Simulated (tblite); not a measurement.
## Run report: C₂H₉NSi₂, molecular dynamics

C₂H₉NSi₂, SMILES N[SiH2][SiH3].C#C, computed with GFN2-xTB Langevin dynamics, gas phase (tblite 0.8.0).

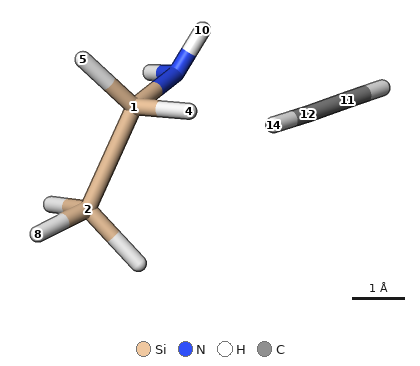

The starting structure (stick view, seen at a tilt; atoms are numbered from 1 in the order of the input). Bond lengths as drawn: C–C 1.19 Å, C–H 1.05 Å, H–N 1.01 Å, H–Si 1.47 to 1.48 Å, N–Si 1.73 Å and Si–Si 2.30 Å.

**Key numbers**

| quantity | value |
| --- | --- |
| outcome | finished |
| mean temperature over the second half | 300 K |
| trajectory | 21 frames kept, 1500 fs |
| hardware | 1 CPU thread, shared host |
| wall time | 16 s |
| peak memory | 0.26 GiB |

**Input**
```
{"job": {"kind": "md", "xc": "GFN2-xTB", "basis": "xTB", "temperature": 300.0, "steps": 3000}, "charge": 0, "multiplicity": 1, "parts": [{"atoms": "0-9", "charge": 0, "multiplicity": 1}, {"atoms": "10-13", "charge": 0, "multiplicity": 1}]}
Si     0.129267     0.835175     0.090318
Si    -0.066299    -1.097347    -1.146151
N      0.005804     0.358738     1.749662
H     -0.971193     1.796367    -0.054292
H      1.361655     1.593269    -0.209653
H     -1.428278    -1.636986    -1.184727
H      0.779939    -2.188962    -0.646774
H      0.332511    -0.871474    -2.538654
H      0.564531    -0.416169     2.072200
H      0.005881     1.077626     2.457193
C     -2.646142    -1.203904     4.788999
C     -2.291116    -0.879231     3.695835
H     -2.963711    -1.495372     5.746727
H     -1.958342    -0.577154     2.744792
```

The first line tells a small driver script what to run in tblite; the rest is the geometry in Å.

Launch command:
```bash
OMP_NUM_THREADS=1 python <driver script> task.json out
```

**Output**
```
t/fs     T/K      E/eV
    0.0   236.5   -412.47390
   75.0   251.5   -412.21129
  150.0   294.9   -412.11737
  225.0   413.7   -412.09926
  300.0   243.4   -412.08207
  375.0   286.1   -412.19779
  450.0   187.4   -412.16583
  525.0   314.7   -412.14537
  600.0   262.5   -412.17198
  675.0   286.3   -412.16257
  750.0   211.0   -412.10248
  825.0   356.0   -412.09840
  900.0   215.3   -411.98248
  975.0   228.5   -411.95896
 1050.0   279.3   -412.17407
 1125.0   355.6   -412.17865
 1200.0   384.7   -412.02980
 1275.0   217.3   -411.97694
 1350.0   421.8   -411.97221
 1425.0   253.2   -411.68771
 1500.0   372.3   -412.02244
```

**Trajectory as extended XYZ (Å, eV, eV/Å), 15 of the 21 frames kept, from step=0 to step=3000**
```
14
Properties=species:S:1:pos:R:3:forces:R:3 step=0 time_fs=0.0 energy=-412.47390 temperature=236.5
Si    0.7825    1.1713   -1.1644   -0.0130  -0.0060  -0.0030
Si    0.5870   -0.7612   -2.4008    0.0000   0.0110   0.0020
N     0.6591    0.6948    0.4950    0.0030   0.0060   0.0000
H    -0.3179    2.1325   -1.3090    0.0020  -0.0040   0.0040
H     2.0149    1.9294   -1.4643   -0.0020  -0.0050   0.0010
H    -0.7750   -1.3009   -2.4394   -0.0010   0.0020  -0.0070
H     1.4332   -1.8529   -1.9015    0.0050  -0.0030  -0.0040
H     0.9858   -0.5354   -3.7933   -0.0060  -0.0090   0.0020
H     1.2178   -0.0801    0.8175    0.0080   0.0040   0.0060
H     0.6591    1.4137    1.2025    0.0030   0.0040   0.0050
C    -1.9929   -0.8678    3.5343    0.0050  -0.0020  -0.0020
C    -1.6379   -0.5431    2.4412   -0.0040   0.0110   0.0060
H    -2.3105   -1.1593    4.4921   -0.0080  -0.0040  -0.0110
H    -1.3051   -0.2411    1.4901    0.0080  -0.0050   0.0010
14
Properties=species:S:1:pos:R:3:forces:R:3 step=150 time_fs=75.0 energy=-412.21129 temperature=251.5
Si    0.7365    1.1469   -1.2442    0.9090   0.2070  -0.1610
Si    0.4738   -0.7656   -2.4017    0.2090  -0.7190  -0.1110
N     0.6874    0.8027    0.4284   -0.4270   1.1350   0.3800
H    -0.3917    1.9964   -1.2246   -0.9160   0.9520  -0.3570
H     1.9355    1.8904   -1.6910   -0.0610   0.0690   0.0490
H    -0.4839   -1.5415   -1.6126   -0.0800  -0.2470  -0.1740
H     1.6971   -1.6064   -2.5280   -0.3190   0.2120   0.0040
H    -0.0437   -0.5449   -3.7508   -0.0270  -0.0590  -0.0060
H     1.1532    0.0159    0.7657    0.7730  -1.2940   0.6270
H     0.8096    1.5652    1.0910   -0.0890  -0.2570  -0.2400
C    -1.7529   -0.8837    3.4443   -0.1440  -1.1270   1.4310
C    -1.7364   -0.2327    2.4507   -0.0290  -0.3640   0.0750
H    -1.8144   -1.4952    4.3314    0.0990   0.7650  -0.6820
H    -1.6943    0.1369    1.4946    0.1020   0.7280  -0.8330
14
Properties=species:S:1:pos:R:3:forces:R:3 step=450 time_fs=225.0 energy=-412.09926 temperature=413.7
Si    0.5259    1.0973   -0.7678    0.1850   0.1450  -0.5200
Si    0.2986   -0.8018   -2.0993   -0.1660   0.4840   0.1540
N     1.2963    0.5429    0.6436    2.1520  -0.0630   2.2760
H    -0.6641    1.7897   -0.2997   -0.3490  -0.0150  -0.0350
H     1.3867    2.2000   -1.2432   -0.0980   0.0100  -0.3710
H    -1.1299   -1.1455   -2.0270    0.0380  -0.1960  -0.0900
H     1.0769   -2.0366   -1.8663   -0.1130   0.2840  -0.0040
H     0.5413   -0.3303   -3.4650    0.0410  -0.1980  -0.1500
H     1.0167    0.8700    1.5841   -0.0100  -0.2900  -0.9880
H     2.3542    0.5727    0.6768   -1.7030  -0.1830  -0.2560
C    -1.3654   -0.2347    3.3436    0.1410   1.2660   2.2330
C    -1.6275   -0.7951    2.3433   -0.9570  -1.5130  -2.2450
H    -1.2884    0.3007    4.2559    0.3170  -0.1490  -0.3600
H    -1.9682   -1.3710    1.5097    0.5220   0.4180   0.3570
14
Properties=species:S:1:pos:R:3:forces:R:3 step=600 time_fs=300.0 energy=-412.08207 temperature=243.4
Si    0.5568    1.0318   -0.8562    0.2300  -0.5850  -1.4210
Si    0.0932   -0.9891   -1.9744   -0.9350   0.4370  -0.0180
N     1.2173    0.5597    0.6350    0.1190   1.8670   0.1970
H    -0.5946    1.8707   -0.6053   -0.2180   0.3460   0.0610
H     1.5284    1.7668   -1.7780   -0.4260  -0.1670   0.5900
H    -0.9729   -0.6820   -3.0230    0.4730  -0.3300   0.6600
H    -0.2596   -2.2544   -1.2362    0.0200   0.6130  -0.2360
H     1.2285   -1.3814   -2.7672    0.4780  -0.2030  -0.2880
H     1.7876    1.1753    1.2014   -0.1960  -0.2950  -0.0960
H     1.3467   -0.3804    0.8189    0.4440  -1.6850   0.5720
C    -1.5817    0.0486    3.3895    0.1090   1.0190   0.4290
C    -1.1824   -1.0109    3.0121   -0.5830  -0.0440  -0.0610
H    -1.7099    1.0379    3.7717    0.0900  -0.5560  -0.2380
H    -1.2271   -1.9822    2.6413    0.3950  -0.4180  -0.1520
14
Properties=species:S:1:pos:R:3:forces:R:3 step=900 time_fs=450.0 energy=-412.16583 temperature=187.4
Si    0.6747    0.7438   -1.0805   -0.2850  -0.4860  -0.4350
Si    0.1443   -1.2957   -2.1554   -0.8230   0.7610   0.0640
N     0.1895    0.5292    0.5505    1.1640   1.5860  -0.5080
H     0.1179    2.0334   -1.6596    0.1130  -0.6130   0.1590
H     2.1150    0.9984   -0.9987    0.1790   0.0550  -0.0820
H    -0.7184   -0.8898   -3.2884    0.1660  -0.0660  -0.0370
H    -0.7957   -2.2446   -1.4822    0.4920   0.2150   0.0250
H     1.2409   -2.0388   -2.7473    0.1930  -0.1390   0.0520
H     0.2923    1.3793    1.0991   -0.2870  -0.6380   0.1860
H    -0.4140   -0.1398    0.9282   -0.8330  -0.6460   0.4770
C    -2.0661    0.2512    2.8401    1.1970  -1.2440   0.5470
C    -1.1617   -0.4611    3.2213   -1.9600   1.2710  -0.5160
H    -2.8764    0.7906    2.4405    0.2010   0.1050  -0.0010
H    -0.4936   -1.1050    3.6875    0.4850  -0.1610   0.0690
14
Properties=species:S:1:pos:R:3:forces:R:3 step=1050 time_fs=525.0 energy=-412.14537 temperature=314.7
Si    0.6711    0.6302   -1.1068    0.1790  -0.3810  -0.5910
Si    0.3419   -1.3494   -2.2701   -1.1480   0.2930  -0.5790
N     0.0548    0.5233    0.4896    0.1730  -0.1650  -0.0950
H     0.0910    1.7385   -1.9244    0.2110  -0.0960   0.2660
H     2.1358    0.8425   -0.9405   -0.3640   0.1710   0.0670
H    -0.7369   -0.9452   -3.3083    0.6600  -0.3980   0.5670
H    -0.3074   -2.5007   -1.5612    0.4460   0.3650  -0.2690
H     1.4731   -1.7713   -3.1225   -0.1690  -0.0690   0.3070
H     0.4631    1.1577    1.1367    0.2070   0.4020   0.5000
H    -0.8901    0.3417    0.7777   -0.1220  -0.1040  -0.2690
C    -2.4976    0.2469    2.8127    2.7050  -0.5210   0.8900
C    -1.3247    0.1317    3.1491   -3.8070   0.3470  -0.8560
H    -3.5136    0.2111    2.5213    0.3280   0.1490  -0.0380
H    -0.3806    0.0838    3.5641    0.7000   0.0070   0.1010
14
Properties=species:S:1:pos:R:3:forces:R:3 step=1350 time_fs=675.0 energy=-412.16257 temperature=286.3
Si    1.1424    0.4050   -1.0929   -0.4530  -0.1950   0.2430
Si   -0.0015   -1.3529   -2.1047   -0.2080  -0.0560  -0.4890
N     0.2437    0.6944    0.3638    0.0590   0.1060   0.2880
H     1.0418    1.6455   -1.8737   -0.0040   0.0870  -0.0390
H     2.5955    0.2665   -0.8633   -0.0950  -0.1180   0.0930
H    -1.2115   -0.7405   -2.7931    0.5790  -0.4560   0.3170
H    -0.4816   -2.3785   -1.1509   -0.0330   0.2160  -0.0720
H     0.6852   -2.2242   -3.1334   -0.2150   0.5770   0.4180
H     0.5272    1.3720    1.0670    0.0010  -0.2480  -0.4160
H    -0.4539    0.0796    0.7695    0.3500   0.0880  -0.3170
C    -2.6441   -0.5260    3.3240   -0.5090  -1.5990   0.5750
C    -2.1859    0.5581    3.4935   -0.4150  -1.0130  -0.0480
H    -3.0043   -1.5323    3.4613    0.2780   0.8420  -0.5410
H    -1.8634    1.5036    3.6284    0.6640   1.7710  -0.0120
14
Properties=species:S:1:pos:R:3:forces:R:3 step=1500 time_fs=750.0 energy=-412.10248 temperature=211.0
Si    1.2970    0.3840   -1.2172    0.4540  -0.4990  -0.9600
Si   -0.2011   -1.1964   -2.0857   -0.6360   1.4830  -1.3590
N     0.4527    0.9175    0.1686    0.3490   1.3390   0.7810
H     1.5957    1.5986   -2.0396   -0.0730  -0.4510   0.3390
H     2.5920   -0.2560   -0.7859   -0.2130   0.2490  -0.3030
H    -1.5908   -0.4917   -2.3583    1.1480  -0.6740   0.2260
H    -0.4328   -2.2154   -1.1335   -0.2620  -0.8730   0.7630
H     0.1134   -1.9166   -3.3696   -0.0240   0.3720   0.5260
H     0.8387    1.7498    0.6552   -0.5020  -0.8600  -0.4110
H     0.3127    0.1894    0.8403   -0.2550  -0.0850   0.4140
C    -2.4583   -0.4393    3.3163   -0.2030  -1.6510  -0.5370
C    -2.2914    0.6570    3.7125    0.0480   1.9840   0.9420
H    -2.5610   -1.4197    2.9751    0.0170  -0.2380  -0.2030
H    -2.2705    1.6142    4.1559    0.1520  -0.0970  -0.2170
14
Properties=species:S:1:pos:R:3:forces:R:3 step=1650 time_fs=825.0 energy=-412.09840 temperature=356.0
Si    1.3100    0.4014   -1.0023    0.9000  -0.2210  -1.0610
Si    0.0200   -1.1095   -2.1882   -0.8750   0.1480  -0.1740
N     0.4410    1.3152    0.1315    0.4200   2.0390   1.5680
H     2.0652    1.3839   -1.8746   -0.4270  -0.3510   0.4430
H     2.3729   -0.4026   -0.3524    0.0510   0.0380  -0.0110
H    -1.5094   -1.1894   -2.0958    0.9190   0.2630  -0.0400
H     0.4084   -2.3960   -1.6533    0.1050  -0.5010   0.1120
H     0.3309   -1.1927   -3.6348   -0.0770   0.1350   0.2850
H     0.9277    2.0817    0.6847   -0.6490  -1.2080  -1.1870
H    -0.1209    0.8494    0.8148   -0.3920  -0.3480   0.0960
C    -2.1828   -0.5564    3.0491   -0.0600   0.2830   0.2570
C    -2.0803    0.4694    3.6710   -0.7660  -0.6890  -0.5440
H    -2.2529   -1.4887    2.5406    0.3300   0.4340   0.2160
H    -2.3418    1.3710    4.1496    0.5200  -0.0230   0.0400
14
Properties=species:S:1:pos:R:3:forces:R:3 step=1950 time_fs=975.0 energy=-411.95896 temperature=228.5
Si    1.7378    0.4429   -0.6500   -0.7240   0.2030  -1.1200
Si    0.5162   -0.7617   -2.1787    0.9630  -0.0240  -0.3910
N     0.4033    1.3574   -0.0624    0.6600  -0.6120   0.2380
H     2.7687    1.2316   -1.3680    0.0260   0.0520   0.2350
H     2.3926   -0.2157    0.4543    0.0850  -0.0690   0.3690
H    -0.6141   -1.4160   -1.5909   -0.5680  -0.3690   0.1790
H     1.4308   -1.8354   -2.6821   -0.4760   0.3250  -0.1120
H    -0.0352    0.1159   -3.2444    0.1790  -0.3570   0.1080
H     0.5947    1.8988    0.7276    0.3430   0.8920   1.4120
H    -0.4192    1.7351   -0.4551   -0.5110  -0.0530  -0.8970
C    -1.8449   -0.2541    2.6963   -0.5620  -0.0100   0.3100
C    -1.9585    0.3662    3.7211   -1.0400   0.4930   0.1260
H    -1.9119   -0.8867    1.8400    0.5630   0.3690   0.4420
H    -2.3528    1.0005    4.5239    1.0630  -0.8380  -0.8990
14
Properties=species:S:1:pos:R:3:forces:R:3 step=2100 time_fs=1050.0 energy=-412.17407 temperature=279.3
Si    1.4723    0.6612   -0.7279    1.4210  -0.2280  -1.1010
Si    0.6407   -0.8754   -2.1720    0.2600   0.2260  -0.8270
N     0.2714    1.4073    0.1637    0.4520   0.0540   1.2060
H     2.3158    1.5548   -1.5821   -0.0730   0.0320   0.3020
H     2.3491    0.1099    0.2937    0.2200  -0.0660   0.1610
H     0.6089   -2.1159   -1.4594   -0.0810  -0.7730   0.1530
H     1.6409   -0.9873   -3.2926   -0.5270  -0.0700   0.4010
H    -0.6892   -0.6932   -2.7744    0.1170   0.0250   0.0380
H     0.5115    2.0675    0.8705   -0.0380   0.3230   0.3120
H    -0.6073    1.5612   -0.2086   -1.7700   0.4640  -0.6290
C    -1.5405   -0.0682    2.5943   -1.6060   0.8740   1.7470
C    -2.1654    0.4520    3.5019    0.8590  -0.7930  -1.7560
H    -1.1569   -0.6230    1.7867    0.2730   0.1530   0.1660
H    -2.7665    0.9710    4.2085    0.4920  -0.2220  -0.1720
14
Properties=species:S:1:pos:R:3:forces:R:3 step=2400 time_fs=1200.0 energy=-412.02980 temperature=384.7
Si    1.2470    0.8246   -1.0047   -0.5020   0.3260   0.1520
Si    0.6426   -1.0203   -2.1238    0.4420  -0.2110  -1.9470
N    -0.0722    0.9107    0.1032   -0.4040  -0.0470  -0.5620
H     1.5457    1.8984   -1.9723   -0.0180   0.1390   0.2240
H     2.3001    0.6412   -0.0704    0.9490   0.0610   0.5090
H     1.7420   -1.8072   -2.6983    0.1710  -0.0800   0.3310
H     0.1046   -0.5770   -3.4477   -0.1750  -0.0080   0.3350
H    -0.2990   -1.9821   -1.6642   -0.5740  -0.4840   0.4700
H    -0.1669    1.4963    0.9131    0.1500   0.3320  -0.1010
H    -0.9862    0.7434   -0.3060    0.1140   0.1890   0.2910
C    -1.4065   -0.0253    2.3335    0.6820  -0.0510  -0.0070
C    -2.3837    0.5527    2.6937    0.5800  -0.1530  -0.0390
H    -0.4676   -0.3552    1.9839   -0.3380  -0.3920   0.0310
H    -3.1390    1.0945    3.1222   -1.0800   0.3800   0.3130
14
Properties=species:S:1:pos:R:3:forces:R:3 step=2550 time_fs=1275.0 energy=-411.97694 temperature=217.3
Si    1.1864    0.6728   -1.0522   -0.4990   1.0430   0.5860
Si    0.6388   -1.1090   -2.3681   -0.3340   0.6110  -1.2760
N    -0.0277    1.0671    0.1212   -0.8600   0.2570   0.8500
H     1.4704    1.9896   -1.7023    0.1230  -0.4060  -0.2510
H     2.2275    0.5116   -0.0591    0.6580  -0.2450   0.0210
H     1.6445   -1.5155   -3.3661    0.1470   0.1240   0.1780
H    -0.5146   -0.7881   -3.2929    0.3350  -0.1040   0.5070
H     0.3146   -2.3281   -1.7052   -0.2540  -0.6580   0.5030
H     0.2489    1.5873    0.9952   -0.7940  -0.8270  -1.5490
H    -1.0582    1.0366   -0.0426    1.5250   0.2310   0.3810
C    -1.4962   -0.0349    2.5174    1.3910  -0.5800   0.1210
C    -2.4997    0.5911    2.5451   -0.7240   1.2770   0.3080
H    -0.5737   -0.5303    2.5284   -0.0960  -0.4640  -0.1890
H    -3.1422    1.4055    2.6885   -0.6190  -0.2570  -0.1910
14
Properties=species:S:1:pos:R:3:forces:R:3 step=2850 time_fs=1425.0 energy=-411.68771 temperature=253.2
Si    1.0638    0.4032   -1.0275    1.0920   0.7930   0.7510
Si    0.0409   -1.1879   -2.3092    1.3580  -1.5380   1.0970
N    -0.0351    1.5262   -0.3053   -1.2480  -2.1770  -3.1550
H     2.1390    1.2650   -1.7812   -0.8390  -0.6320   0.4480
H     1.8350    0.0104    0.2599   -0.2090  -0.2140  -0.9240
H     0.9249   -1.5726   -3.4096   -0.0050   0.1250  -0.1460
H    -1.2740   -1.1177   -2.7676   -1.5400   0.5030  -0.6730
H    -0.1082   -2.5418   -1.5713    0.2590   0.8320  -0.2330
H     0.3288    2.0576    0.3688    1.5440   2.5080   2.9780
H    -1.0035    1.3694   -0.1343   -0.4250  -0.2070  -0.1040
C    -1.1971   -0.1449    2.5738   -1.4340  -0.9370   0.4520
C    -2.2550    0.1531    3.1214    2.8490  -0.6440  -1.2530
H    -0.4016   -0.7629    2.0654   -1.4890   1.5430   0.9400
H    -3.0495    0.5624    3.6798    0.0860   0.0440  -0.1790
14
Properties=species:S:1:pos:R:3:forces:R:3 step=3000 time_fs=1500.0 energy=-412.02244 temperature=372.3
Si    1.1617    0.2633   -0.8186   -0.3530   0.2720  -0.6620
Si    0.1014   -1.2369   -2.1913    0.5820  -0.9990  -0.7260
N    -0.1387    1.1849   -0.1557    2.0450   1.9030  -1.0640
H     2.1515    1.1517   -1.5322   -0.5630  -0.2720   0.4410
H     1.8780   -0.5107    0.1648    0.4010  -0.0750   0.6300
H     0.7717   -1.2195   -3.5101   -0.0780   0.0650   0.0740
H    -1.2730   -0.9480   -2.4557   -0.7890   0.4010  -0.1200
H    -0.0498   -2.7202   -2.0218    0.2930   0.4440   0.3250
H    -0.2498    2.1897   -0.3073    0.2830  -0.6530   0.1280
H    -0.9362    0.8278    0.2402   -1.8150  -1.0590   0.9520
C    -1.0353   -0.3439    2.4595   -3.1570   0.5560   1.4290
C    -2.1265   -0.0759    2.9361    2.3440  -0.6440  -0.7430
H    -0.1685   -0.7226    2.0506    0.6950  -0.0590  -0.4060
H    -3.0069    0.1481    3.4718    0.1130   0.1190  -0.2580
```

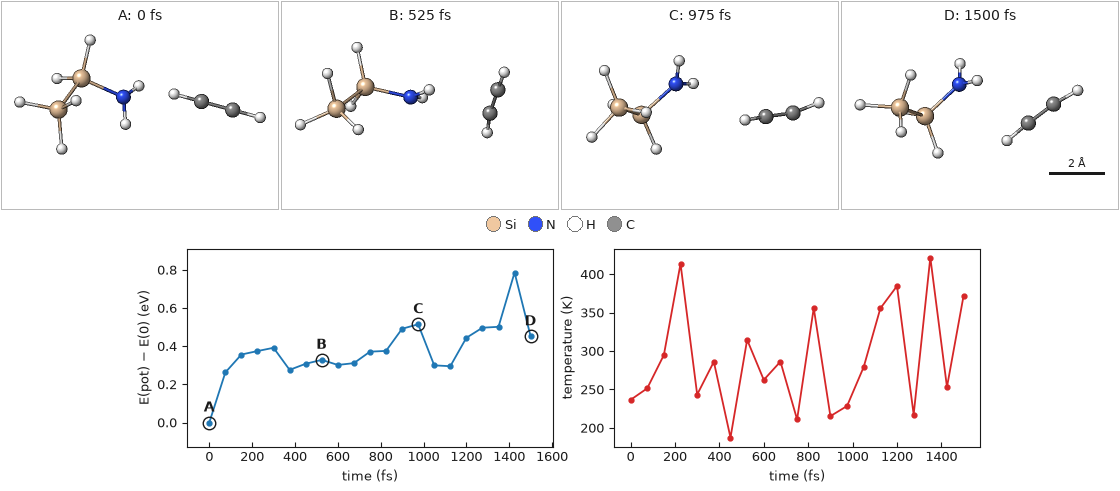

Frames of the molecular dynamics (ball-and-stick, seen at an oblique angle) above the curves, on which the letters mark them. The trajectory kept here has 21 frames over 1500 fs. The temperature starts at 236 K, ranges from 187 to 422 K and averages 300 K over the second half. The potential energy ends 0.451 eV above its first value. After an unweighted best fit of the last frame on the first, the root-mean-square displacement is 2.17 Å, and H13 has moved furthest (3.64 Å).

Hardware: one thread of Arm Neoverse V2. The machine was shared with other jobs.
